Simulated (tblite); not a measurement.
# IPEA1-xTB run of Si2H5OF (SMILES O[SiH](F)[SiH3])

Aim: the electronic atomisation energy of Si2H5OF at IPEA1-xTB, from 5 runs. 

The results are computed with tblite 0.8.0.

15 further runs of the same task are left out: 15 set aside as unsound or not needed.

### Step 1. The structure to begin with

Si2H5OF has 9 atoms, charge 0, and is taken as a singlet. As SMILES, `O[SiH](F)[SiH3]`. The coordinates come from a PBE0-D4/def2-TZVP relaxation. This is one conformer, not always the lowest.

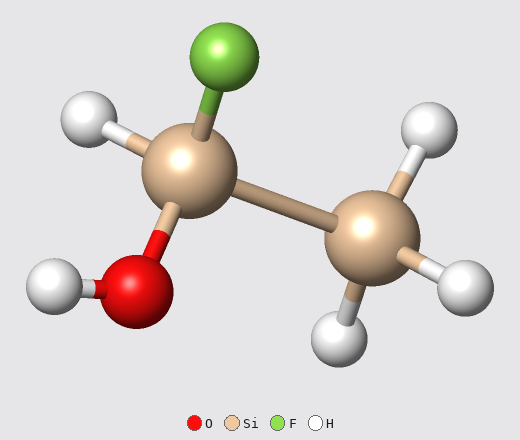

The structure, seen from a chosen angle (oxygen red, silicon light orange, fluorine green, hydrogen white).

### Step 2. Energy and forces at IPEA1-xTB

molecule.xyz reads:

```xyz
9

O     -0.392500    -0.610800     1.768100
Si    -0.831500    -0.160600     0.257700
F     -1.775600     1.133800     0.319400
Si     1.135000     0.371100    -0.891700
H     -1.050500    -1.005600     2.343000
H     -1.664600    -1.215400    -0.380600
H      0.798700     0.860600    -2.255200
H      1.981700    -0.845200    -1.013900
H      1.887800     1.425600    -0.163800
```

script.py reads:

```python
import json
import numpy as np
from tblite.interface import Calculator
from tblite.interface import symbols_to_numbers

symbols = list(map(str, np.loadtxt("molecule.xyz", skiprows=2, usecols=0, dtype=str, ndmin=1)))
numbers = np.array(symbols_to_numbers(symbols))
positions = np.loadtxt("molecule.xyz", skiprows=2, usecols=(1, 2, 3), ndmin=2) / 0.52917721

tb = Calculator("IPEA1-xTB", numbers, positions, charge=0, uhf=0)
tb.set("accuracy", 0.1)
tb.add("spin-polarization", 1.0)
res = tb.singlepoint()

print(f"Energy: {res.get('energy') * 627.5095:.8f} kcal/mol")
eps = np.atleast_2d(res.get("orbital-energies")) * 27.211386
occ = np.atleast_2d(res.get("orbital-occupations"))
filled = occ.sum(axis=0) if eps.shape[0] == 1 else occ[0]
homo = np.nonzero(filled > 0.5)[0].max()
print("  MO   occupation   energy/eV")
for i in range(max(0, homo - 4), min(eps.shape[1], homo + 5)):
    print(f"{i + 1:4d} {filled[i]:10.4f} {eps[0, i]:12.4f}")
mu = res.get("dipole") * 2.541746
print(f"|mu|: {np.linalg.norm(mu):.4f} D, components " + " ".join(f"{c:.4f}" for c in mu))
q = res.get("charges")
g = res.get("gradient")
print("atom     charge      dE/dx        dE/dy        dE/dz   (Eh/bohr)")
for i, s in enumerate(symbols):
    print(f"{s:<2}{i + 1:<3} {q[i]:9.4f} {g[i, 0]:12.7f} {g[i, 1]:12.7f} {g[i, 2]:12.7f}")
print(f"gradient norm {np.linalg.norm(g):.6f} Eh/bohr")
out = {k: np.asarray(res.get(k)).tolist() for k in ("energy", "gradient", "charges", "dipole", "orbital-energies", "orbital-occupations")}
out.update(symbols=symbols, positions=(positions * 0.529177210903).tolist())
json.dump(out, open("results.json", "w"))
```

On the command line:

```
$ python script.py
```

The program printed:

```text
------------------------------------------------------------
  cycle        total energy    energy error   density error
------------------------------------------------------------
      1     -16.75679641917  -1.6853320E+01   3.2006045E-01
      2     -16.88989384285  -1.3309742E-01   1.8300202E-01
      3     -16.87238216966   1.7511673E-02   9.8262840E-02
      4     -16.91743722259  -4.5055053E-02   1.4897750E-02
      5     -16.91899777081  -1.5605482E-03   3.2249329E-03
      6     -16.91901599129  -1.8220478E-05   1.0842169E-03
      7     -16.91901793327  -1.9419782E-06   3.5598992E-04
      8     -16.91901796767  -3.4405392E-08   1.2200738E-04
      9     -16.91901807777  -1.1009932E-07   2.7257637E-05
     10     -16.91901808283  -5.0566804E-09   2.0730236E-05
     11     -16.91901808651  -3.6870844E-09   1.6268312E-06
------------------------------------------------------------

 total:                                   0.022 sec
Energy: -10616.84457996 kcal/mol
  MO   occupation   energy/eV
   9     1.0000     -14.2571
  10     1.0000     -13.6975
  11     1.0000     -13.1762
  12     1.0000     -13.1565
  13     1.0000     -11.4338
  14     0.0000      -7.2627
  15     0.0000      -6.6052
  16     0.0000      -5.5515
  17     0.0000      -5.0428
|mu|: 2.0217 D, components -0.4622 -1.6894 1.0099
atom     charge      dE/dx        dE/dy        dE/dz   (Eh/bohr)
O 1     -0.3033    0.0274585   -0.0038210    0.0354172
Si2      0.2956   -0.0155362    0.0158461   -0.0104599
F 3     -0.1823    0.0013513    0.0019742    0.0024077
Si4      0.1152    0.0017421    0.0003459   -0.0017756
H 5      0.2447   -0.0122364    0.0005541   -0.0126142
H 6     -0.0438   -0.0080836   -0.0162264   -0.0091721
H 7     -0.0438   -0.0088422    0.0057428   -0.0177897
H 8     -0.0403    0.0072437   -0.0186342    0.0008117
H 9     -0.0421    0.0069028    0.0142186    0.0131749
gradient norm 0.067941 Eh/bohr
```

It took 0.53 s on 1 thread of Intel Xeon at 2.50GHz (Skylake/Cascade Lake), shared host.

### Step 3. The F atom: the energy at IPEA1-xTB

run.py reads:

```python
import json
import numpy as np
from tblite.interface import Calculator

symbols = ["F"]
numbers = np.array([9])
positions = np.array([  # bohr
    [0.000000, 0.000000, 0.000000],
])

tb = Calculator("IPEA1-xTB", numbers, positions, charge=0, uhf=1)
tb.set("verbosity", 0)
tb.set("accuracy", 0.1)
tb.add("spin-polarization", 1.0)
result = tb.singlepoint()

print(f"Total energy: {result.get('energy') * 627.5095:.8f} kcal/mol")
eps = np.atleast_2d(result.get("orbital-energies")) * 27.211386
occ = np.atleast_2d(result.get("orbital-occupations"))
filled = occ.sum(axis=0) if eps.shape[0] == 1 else occ[0]
homo = np.nonzero(filled > 0.5)[0].max()
print(f"HOMO {eps[0, homo]:.4f} eV")
if homo + 1 < eps.shape[1]:
    print(f"LUMO {eps[0, homo + 1]:.4f} eV, gap {eps[0, homo + 1] - eps[0, homo]:.4f} eV")
mu = result.get("dipole") * 2.541746
print(f"dipole: {np.linalg.norm(mu):.4f} D, components " + " ".join(f"{c:.4f}" for c in mu))
q = result.get("charges")
print("Charges:", " ".join(f"{s}{i + 1}={c:+.4f}" for i, (s, c) in enumerate(zip(symbols, q))))
out = {k: np.asarray(result.get(k)).tolist() for k in ("energy", "gradient", "charges", "dipole", "orbital-energies", "orbital-occupations")}
out.update(symbols=symbols, positions=(positions * 0.529177210903).tolist())
json.dump(out, open("results.json", "w"))
```

On the command line:

```
$ python run.py
```

The program printed:

```text
Total energy: -3292.69372598 kcal/mol
HOMO -18.2535 eV
LUMO -6.9691 eV, gap 11.2844 eV
dipole: 0.0000 D, components -0.0000 0.0000 0.0000
Charges: F1=+0.0000
```

Run time: 0.34 s. Hardware: 1 thread of Intel Xeon at 2.50GHz (Skylake/Cascade Lake), shared host.

### Step 4. The H atom: the energy at IPEA1-xTB

calc.py reads:

```python
"""IPEA1-xTB single point"""
import json
import numpy as np
from tblite.interface import Calculator
from tblite.interface import symbols_to_numbers

geometry = """
H      0.000000     0.000000     0.000000
"""
lines = [l.split() for l in geometry.strip().splitlines()]
symbols = [l[0] for l in lines]
numbers = np.array(symbols_to_numbers(symbols))
positions = np.array([l[1:4] for l in lines], float) / 0.5291772

tb = Calculator("IPEA1-xTB", numbers, positions, charge=0, uhf=1)
tb.set("accuracy", 0.1)
tb.add("spin-polarization", 1.0)
wfn = tb.singlepoint()

print(f"E(total): {wfn.get('energy'):.8f} Eh")
eps = np.atleast_2d(wfn.get("orbital-energies")) * 27.211386
occ = np.atleast_2d(wfn.get("orbital-occupations"))
filled = occ.sum(axis=0) if eps.shape[0] == 1 else occ[0]
homo = np.nonzero(filled > 0.5)[0].max()
print("  MO   occupation   energy/eV")
for i in range(max(0, homo - 4), min(eps.shape[1], homo + 5)):
    print(f"{i + 1:4d} {filled[i]:10.4f} {eps[0, i]:12.4f}")
mu = wfn.get("dipole") * 2.541746
print(f"Dipole moment: {np.linalg.norm(mu):.4f} D, components " + " ".join(f"{c:.4f}" for c in mu))
q = wfn.get("charges")
print("Charges:", " ".join(f"{s}{i + 1}={c:+.4f}" for i, (s, c) in enumerate(zip(symbols, q))))
out = {k: np.asarray(wfn.get(k)).tolist() for k in ("energy", "gradient", "charges", "dipole", "orbital-energies", "orbital-occupations")}
out.update(symbols=symbols, positions=(positions * 0.529177210903).tolist())
json.dump(out, open("results.json", "w"))
```

Run the same way, it converges to -0.42249 Eh (log not shown).

### Step 5. The O atom: the energy at IPEA1-xTB

input.xyz reads:

```xyz
1

O      0.000000     0.000000     0.000000
```

script.py reads:

```python
"""IPEA1-xTB single point"""
import json
import numpy as np
from tblite.interface import Calculator
from tblite.interface import symbols_to_numbers

symbols = list(map(str, np.loadtxt("input.xyz", skiprows=2, usecols=0, dtype=str, ndmin=1)))
numbers = np.array(symbols_to_numbers(symbols))
positions = np.loadtxt("input.xyz", skiprows=2, usecols=(1, 2, 3), ndmin=2) / 0.52917721

xtb = Calculator("IPEA1-xTB", numbers, positions, charge=0, uhf=2)
xtb.set("accuracy", 0.1)
xtb.add("spin-polarization", 1.0)
result = xtb.singlepoint()

print(f"Energy: {result.get('energy'):.8f} Eh")
eps = np.atleast_2d(result.get("orbital-energies")) * 27.211386
occ = np.atleast_2d(result.get("orbital-occupations"))
filled = occ.sum(axis=0) if eps.shape[0] == 1 else occ[0]
homo = np.nonzero(filled > 0.5)[0].max()
print("  MO   occupation   energy/eV")
for i in range(max(0, homo - 4), min(eps.shape[1], homo + 5)):
    print(f"{i + 1:4d} {filled[i]:10.4f} {eps[0, i]:12.4f}")
mu = result.get("dipole") * 2.541746
print(f"dipole: {np.linalg.norm(mu):.4f} D, components " + " ".join(f"{c:.4f}" for c in mu))
q = result.get("charges")
print("Charges:", " ".join(f"{s}{i + 1}={c:+.4f}" for i, (s, c) in enumerate(zip(symbols, q))))
out = {k: np.asarray(result.get(k)).tolist() for k in ("energy", "gradient", "charges", "dipole", "orbital-energies", "orbital-occupations")}
out.update(symbols=symbols, positions=(positions * 0.529177210903).tolist())
json.dump(out, open("results.json", "w"))
```

On the command line:

```
$ python script.py
```

The program printed:

```text
------------------------------------------------------------
  cycle        total energy    energy error   density error
------------------------------------------------------------
      1     -4.373651226218  -4.3736512E+00   8.1649658E-01
      2     -4.373651226218  -1.5987212E-14   4.8989795E-01
      3     -4.373651226218   0.0000000E+00   2.9390938E-05
      4     -4.373651226218   1.4210855E-14   1.0297208E-13
------------------------------------------------------------

 total:                                   0.001 sec
Energy: -4.37365123 Eh
  MO   occupation   energy/eV
   1     1.0000     -28.3027
   2     1.0000     -17.5301
   3     1.0000     -17.5301
   4     1.0000     -17.5301
   5     0.0000      -8.2296
dipole: 0.0000 D, components -0.0000 -0.0000 -0.0000
Charges: O1=-0.0000
```

Run time: 0.75 s. Hardware: 1 thread of Intel Xeon at 2.50GHz (Skylake/Cascade Lake), shared host.

### Step 6. The Si atom: the energy at IPEA1-xTB

script.py reads:

```python
import json
import numpy as np
from ase import Atoms
from ase.units import Bohr
from tblite.ase import TBLite
from ase.units import Debye

atoms = Atoms(["Si"], positions=Bohr * np.array([
    [0.000000, 0.000000, 0.000000],
]))
start = atoms.get_positions()

atoms.calc = TBLite(
    method="IPEA1-xTB",
    multiplicity=3,
    accuracy=0.1,
    spin_polarization=1.0,
)
print(f"Energy: {atoms.get_potential_energy():.6f} eV")
print(f"Dipole: {np.linalg.norm(atoms.get_dipole_moment()) / Debye:.4f} D")
print("Charges:", np.round(atoms.get_charges(), 4))
json.dump(dict(energy=atoms.get_potential_energy(), forces=atoms.get_forces().tolist(), dipole=atoms.get_dipole_moment().tolist(), charges=atoms.get_charges().tolist(),
               symbols=atoms.get_chemical_symbols(), start=start.tolist(), final=atoms.positions.tolist()), open("results.json", "w"))
```

Run the same way, it converges to -1.65220 Eh (log not shown).

### Step 7. Summary of results

Level: IPEA1-xTB.

| quantity | value |
| --- | --- |
| molecule: total energy | -16.91902 Eh |
| molecule: dipole moment | 2.02 D |
| molecule: HOMO energy | -11.43 eV |
| molecule: LUMO energy | -7.26 eV |
| molecule: HOMO–LUMO gap | 4.17 eV |
| molecule: largest force on an atom | 2.313 eV/Å |
| F atom: total energy | -5.24724 Eh |
| F atom: dipole moment | 0.00 D |
| F atom: HOMO energy (as the program lists it) | -18.25 eV |
| F atom: LUMO energy (as the program lists it) | -6.97 eV |
| F atom: largest force on an atom | 0.000 eV/Å |
| H atom: total energy | -0.42249 Eh |
| H atom: dipole moment | 0.00 D |
| H atom: HOMO energy (as the program lists it) | -12.47 eV |
| H atom: largest force on an atom | 0.000 eV/Å |
| O atom: total energy | -4.37365 Eh |
| O atom: dipole moment | 0.00 D |
| O atom: HOMO energy (as the program lists it) | -17.53 eV |
| O atom: LUMO energy (as the program lists it) | -8.23 eV |
| O atom: largest force on an atom | 0.000 eV/Å |
| Si atom: total energy | -1.65220 Eh |
| Si atom: dipole moment | 0.00 D |
| Si atom: largest force on an atom | 0.000 eV/Å |
| electronic atomisation energy | 51.193 eV |

What this shows: Taking the molecule apart into free atoms costs 51.19 eV (4939 kJ/mol), before zero-point energy and without spin-orbit coupling. The largest force (molecule) is 2.31 eV/Å: the shape isn't a stationary point for this species at this level. Tight-binding and semi-empirical models aren't fitted to free atoms, so this value can be far from the true one.
